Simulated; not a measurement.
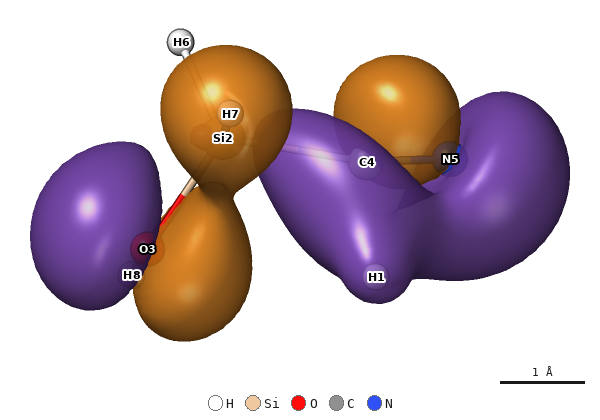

The picture shows: H···CH3NOSi (doublet). The HOMO−1 (β) at ±0.08 Å⁻³ᐟ² (orange and purple are the two phases), seen across its widest extent.

A transition-state structure; geometry: PBE0-D4/def2-TZVP.

Computed with UKS PBE0-D4/def2-TZVPP.

Input file:

```
crystal:
  periodic: [false, false, false]
  atoms:
    - {symbol: H, position_ang: [-0.578829, -1.177131, -1.535233]}
    - {symbol: Si, position_ang: [0.536448, 0.454048, 0.120025]}
    - {symbol: O, position_ang: [1.094355, -0.913891, 0.812085]}
    - {symbol: C, position_ang: [-1.229976, 0.231057, -0.433373]}
    - {symbol: N, position_ang: [-2.379346, 0.304527, -0.578170]}
    - {symbol: H, position_ang: [0.504083, 1.599506, 1.059478]}
    - {symbol: H, position_ang: [1.353537, 0.719006, -1.075945]}
    - {symbol: H, position_ang: [0.699729, -1.217122, 1.631132]}
basis:
  gaussian: {orbitals: def2-TZVPP}
magnetization: {spin_polarized: true, initial_magnetization: 1}
hamiltonian: {xc: pbe0, dispersion: d4}
output: {orbitals: {seedname: orbitals}}
```

Run with:

```sh
dft run in.yaml --threads 4 --pin off --events-out ev --progress --plain --max-ram 9574MiB
```

> Describe this orbital and give its energy.

It lies mainly on N5 (about 35 %), O3 (about 30 %), C4 (about 20 %) and Si2 (about 10 %). Its energy is −9.98 eV.

The PBE0-D4/def2-TZVPP run behind this (8 atoms in its input) needed 2.9 s of wall time on 4 threads of Arm Neoverse V1. The host was shared with other jobs. The program was a development build.
